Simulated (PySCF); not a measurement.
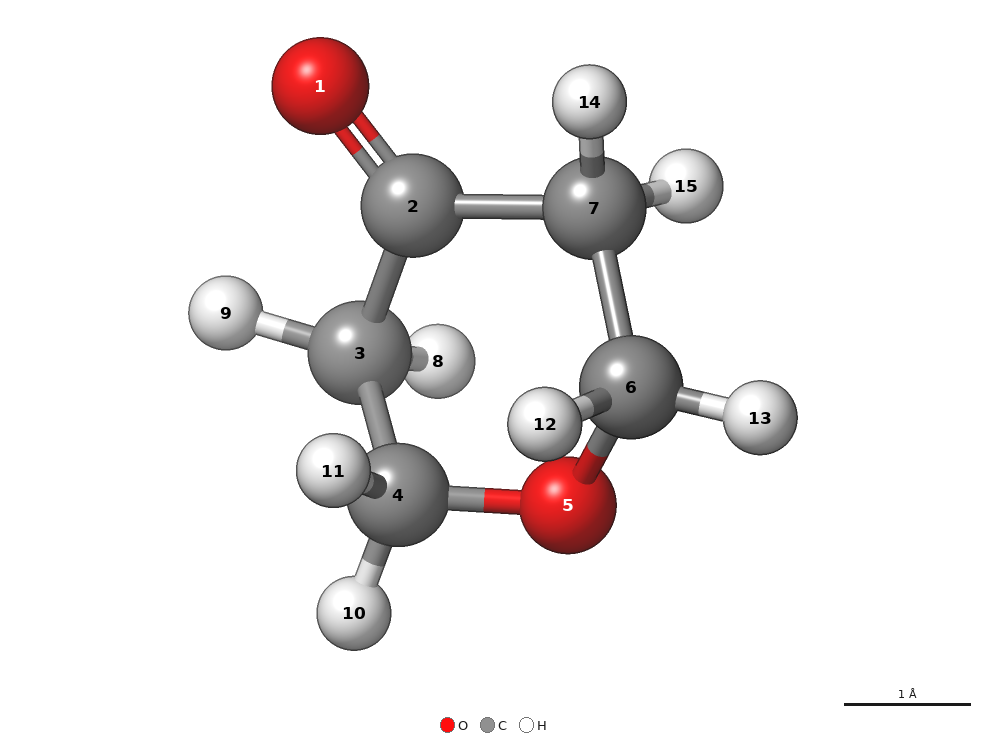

Numbered structure. Geometry: a frame of a GFN2-xTB molecular-dynamics simulation, not a minimum.

What are the angles O1–C2–C3, C2–C3–C4, C2–C3–H9, C2–C7–C6, C3–C4–H11, C4–C3–H8, C4–O5–C6, O5–C4–H10, O5–C6–C7, O5–C6–H13, C6–C7–H14, C7–C6–H12?

```tsv
angle	degrees
O1–C2–C3	119.1
C2–C3–C4	95.3
C2–C3–H9	99.2
C2–C7–C6	108.6
C3–C4–H11	111.8
C4–C3–H8	113.0
C4–O5–C6	109.6
O5–C4–H10	107.0
O5–C6–C7	107.0
O5–C6–H13	110.0
C6–C7–H14	118.3
C7–C6–H12	112.5
```

Timing: the PBE0/pcSseg-1 NMR shielding run behind this (15 atoms in its input) needed 49 s of wall time on one thread (processor not recorded).
